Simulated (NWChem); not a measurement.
**AlCl: excited-state calculation (part 1 of 2)**

The run: excited-state calculation of AlCl (aluminium monochloride). Method and program: TDA (LRC-wPBEh)/def2-SVP, RKS (NWChem 7.3.0).

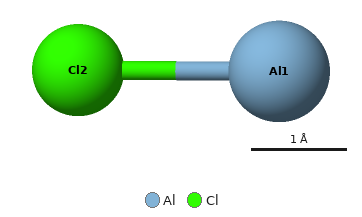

The input geometry (ball-and-stick view, seen on its broad side; atoms are numbered from 1 in the order of the input). Sticks mark near contacts. Bond lengths as drawn: Al–Cl 2.13 Å.

Input:
```
START alcl
TITLE "AlCl LRC-wPBEh"
memory 2200 mb
charge 0

GEOMETRY units atomic autosym 0.1 nocenter noautoz
 Al     0.00000000     0.00000000     0.00000000
 Cl     0.00000000     0.00000000     4.02533018
END

BASIS spherical bse
 * library def2-SVP
END

BASIS "cd basis" spherical
 * library "weigend coulomb fitting"
END

DFT
 xc xwpbe 0.80 cpbe96 1.0 hfexch 1.00
 cam 0.2 cam_alpha 0.20 cam_beta 0.80
 grid coarse
 convergence energy 1e-08
 cgmin
 direct
 mulliken
END

TDDFT
 cis
 nroots 8
 notriplet
 freeze core 10
END

TASK tddft energy
```

Hardware: 1 thread of INTEL XEON PLATINUM @ 2.10GHz (Emerald Rapids), 24 GiB of memory available, shared host.

Launched with:
```bash
nwchem alcl.nw > alcl.out
```

The program's output:
```
Northwest Computational Chemistry Package (NWChem) 7.3.0
             --------------------------------------------------------

           Job information
           ---------------

    nwchem branch   = 7.3.0
    use scalapack   = T
    input           = alcl.nw
    prefix          = alcl.
    data base       = ./alcl.db
    status          = startup
    nproc           =        1

           Memory information
           ------------------

    heap     =     72089594 doubles =      550.0 Mbytes
    stack    =     72089599 doubles =      550.0 Mbytes
    global   =    144179200 doubles =     1100.0 Mbytes (distinct from heap & stack)
    total    =    288358393 doubles =     2200.0 Mbytes
    verify   = yes
    hardfail = no

           Directory information
           ---------------------

  0 permanent = .
  0 scratch   = .

                                NWChem Input Module
                                -------------------

                                  AlCl LRC-wPBEh
                                  --------------
 ORDER OF PRIMARY AXIS IS BEING SET TO 4
 C4V symmetry detected

                             Geometry "geometry" -> ""
                             -------------------------

 Output coordinates in a.u. (scale by  1.000000000 to convert to a.u.)

  No.       Tag          Charge          X              Y              Z
 ---- ---------------- ---------- -------------- -------------- --------------
    1 Al                  13.0000     0.00000000     0.00000000    -2.27215950
    2 Cl                  17.0000     0.00000000     0.00000000     1.75317068

      Atomic Mass
      -----------

      Al                26.981540
      Cl                34.968850

 Effective nuclear repulsion energy (a.u.)      54.9023285340

            Nuclear Dipole moment (a.u.)
            ----------------------------
        X                 Y               Z
 ---------------- ---------------- ----------------
     0.0000000000     0.0000000000     0.2658280127

      Symmetry information
      --------------------

 Group name             C4v
 Group number             18
 Group order               8
 No. of unique centers     2

      Symmetry unique atoms

     1    2

            XYZ format geometry
            -------------------
     2
 geometry
 Al                    0.00000000     0.00000000    -1.20237511
 Cl                    0.00000000     0.00000000     0.92773804

 ==============================================================================
                                internuclear distances
 ------------------------------------------------------------------------------
       center one      |      center two      | atomic units |       a.u.
 ------------------------------------------------------------------------------
    2 Cl               |   1 Al               |     4.02533  |     4.02533
 ------------------------------------------------------------------------------
                         number of included internuclear distances:          1
 ==============================================================================

 Summary of "ao basis" -> "" (spherical)
 ------------------------------------------------------------------------------
       Tag                 Description            Shells   Functions and Types
 ---------------- ------------------------------  ------  ---------------------
 *                          def2-SVP                  on all atoms

 Summary of "cd basis" -> "" (spherical)
 ------------------------------------------------------------------------------
       Tag                 Description            Shells   Functions and Types
 ---------------- ------------------------------  ------  ---------------------
 *                  weigend coulomb fitting           on all atoms

  pbe96 is a nonlocal functional; adding pw91lda local functional.

                                 NWChem DFT Module
                                 -----------------

                                  AlCl LRC-wPBEh

                      Basis "ao basis" -> "ao basis" (spherical)
                      -----
  [basis functions not shown]

 Summary of "ao basis" -> "ao basis" (spherical)
 ------------------------------------------------------------------------------
       Tag                 Description            Shells   Functions and Types
 ---------------- ------------------------------  ------  ---------------------
 Al                         def2-SVP                 8       18   4s3p1d
 Cl                         def2-SVP                 8       18   4s3p1d

                      Basis "cd basis" -> "cd basis" (spherical)
                      -----
  [basis functions not shown]

 Summary of "cd basis" -> "cd basis" (spherical)
 ------------------------------------------------------------------------------
       Tag                 Description            Shells   Functions and Types
 ---------------- ------------------------------  ------  ---------------------
 Al                 weigend coulomb fitting         17       51   8s4p3d1f1g
 Cl                 weigend coulomb fitting         17       51   8s4p3d1f1g

 Summary of "ao basis" -> "ao basis" (spherical)
 ------------------------------------------------------------------------------
       Tag                 Description            Shells   Functions and Types
 ---------------- ------------------------------  ------  ---------------------
 Al                         def2-SVP                 8       18   4s3p1d
 Cl                         def2-SVP                 8       18   4s3p1d

      Symmetry analysis of basis
      --------------------------

        a1         16
        a2          0
        b1          2
        b2          2
        e          16

  int_init: cando_txs set to always be  F
  Caching 1-el integrals
  itol2e modified to match energy
  convergence criterion.
  tol_rho modified to match energy
  convergence criterion.

            General Information
            -------------------
          SCF calculation type: DFT
          Wavefunction type:  closed shell.
          No. of atoms     :     2
          No. of electrons :    30
           Alpha electrons :    15
            Beta electrons :    15
          Charge           :     0
          Spin multiplicity:     1
          Use of symmetry is: off; symmetry adaption is: on
          Maximum number of iterations:  50
          This is a Direct SCF calculation.
          AO basis - number of functions:    36
                     number of shells:    16
          A Charge density fitting basis will be used.
          CD basis - number of functions:   102
                     number of shells:    34
          Convergence on energy requested:  1.00D-08
          Convergence on density requested:  1.00D-05
          Convergence on gradient requested:  5.00D-04

              XC Information
              --------------
                     Hartree-Fock (Exact) Exchange  1.000
                     LC-wPBE(h)Exchange Functional  0.800
            Perdew 1991 LDA Correlation Functional  1.000 local
           PerdewBurkeErnz. Correlation Functional  1.000 non-local

           Range-Separation Parameters
           ---------------------------
           Alpha           :  0.20
           Beta            :  0.80
           Gamma           :  0.20
           Short-Range HF  :     F

             Grid Information
             ----------------
          Grid used for XC integration:  coarse
          Radial quadrature: Mura-Knowles
          Angular quadrature: Lebedev.
          Tag              B.-S. Rad. Rad. Pts. Rad. Cut. Ang. Pts.
          ---              ---------- --------- --------- ---------
          Al                  1.25       70           7.0       302
          Cl                  1.00       70           8.0       302
          Grid pruning is: on
          Number of quadrature shells:   140
          Spatial weights used:  Erf1

          Convergence Information
          -----------------------
          Convergence aids based upon iterative change in
          total energy or number of iterations.
          Levelshifting, if invoked, occurs when the
          HOMO/LUMO gap drops below (HL_TOL):  1.00D-02
          DIIS, if invoked, will attempt to extrapolate
          using up to (NFOCK): 10 stored Fock matrices.

                    Damping( 0%)  Levelshifting(0.5)       DIIS
                  --------------- ------------------- ---------------
          dE  on:    start            ASAP                start
          dE off:    2 iters         50 iters            50 iters

      Screening Tolerance Information
      -------------------------------
          Density screening/tol_rho:  1.00D-11
          AO Gaussian exp screening on grid/accAOfunc:  18
          CD Gaussian exp screening on grid/accCDfunc:  20
          XC Gaussian exp screening on grid/accXCfunc:  20
          Schwarz screening/accCoul:  1.00D-09

 WARNING: CD fitting not available for cgmin yet

      Superposition of Atomic Density Guess
      -------------------------------------

 Sum of atomic energies:        -701.11493642

      Non-variational initial energy
      ------------------------------

 Total energy =    -701.211874
 1-e energy   =   -1080.856273
 2-e energy   =     324.742070
 HOMO         =      -0.262121
 LUMO         =       0.016736

      Symmetry analysis of molecular orbitals - initial
      -------------------------------------------------

 !! scf_movecs_sym_adapt:    4 vectors were symmetry contaminated

  Symmetry fudging

 !! scf_movecs_sym_adapt:    2 vectors were symmetry contaminated

  Numbering of irreducible representations:

     1 a1          2 a2          3 b1          4 b2          5 e

  Orbital symmetries:

     1 a1          2 a1          3 a1          4 a1          5 e
     6 e           7 a1          8 a1          9 e          10 e
    11 a1         12 a1         13 e          14 e          15 a1
    16 e          17 e          18 a1         19 a1         20 e
    21 e          22 a1         23 e          24 e          25 b1

 ----------------------------------------------
         Quadratically convergent ROKS

 Convergence threshold     :          5.000E-04
 Maximum no. of iterations :           50
 Final Fock-matrix accuracy:          1.000E-09
 ----------------------------------------------

 Grid_pts file          = ./alcl.gridpts.0
 Record size in doubles =  12289        No. of grid_pts per rec  =   3070
 Max. records in memory =     17        Max. recs in file   = *********

              iter       energy          gnorm     gmax       time
             ----- ------------------- --------- --------- --------
                 1     -702.1698184116  6.05D-01  1.87D-01      0.3
                 2     -702.1952666880  1.72D-01  5.80D-02      0.5
                 3     -702.1970353487  3.45D-02  1.37D-02      0.8
                 4     -702.1971163505  1.28D-02  4.78D-03      1.1
                 5     -702.1971381219  2.59D-03  1.20D-03      1.6
                 6     -702.1971388976  6.11D-04  2.78D-04      2.0
                 7     -702.1971389340  1.24D-04  3.83D-05      2.4

         Total DFT energy =     -702.197138934020
      One electron energy =    -1081.910050450440
           Coulomb energy =      359.672569362361
    Exchange-Corr. energy =      -34.861986379895
 Nuclear repulsion energy =       54.902328533954

 Numeric. integr. density =       30.000004622583

     Total iterative time =      2.3s

                       DFT Final Molecular Orbital Analysis
                       ------------------------------------

 Vector    1  Occ=2.000000D+00  E=-1.015385D+02  Symmetry=a1
              MO Center=  3.4D-18,  1.9D-19,  9.3D-01, r^2= 3.1D-03
   Bfn.  Coefficient  Atom+Function         Bfn.  Coefficient  Atom+Function
  ----- ------------  ---------------      ----- ------------  ---------------
    19      0.994013  2 Cl s
```

Timing: the NWChem run behind this (2 atoms in its input) lasted 2.9 s of wall time on one thread of Intel Xeon Platinum 8581C (Emerald Rapids). The machine was shared with other jobs.
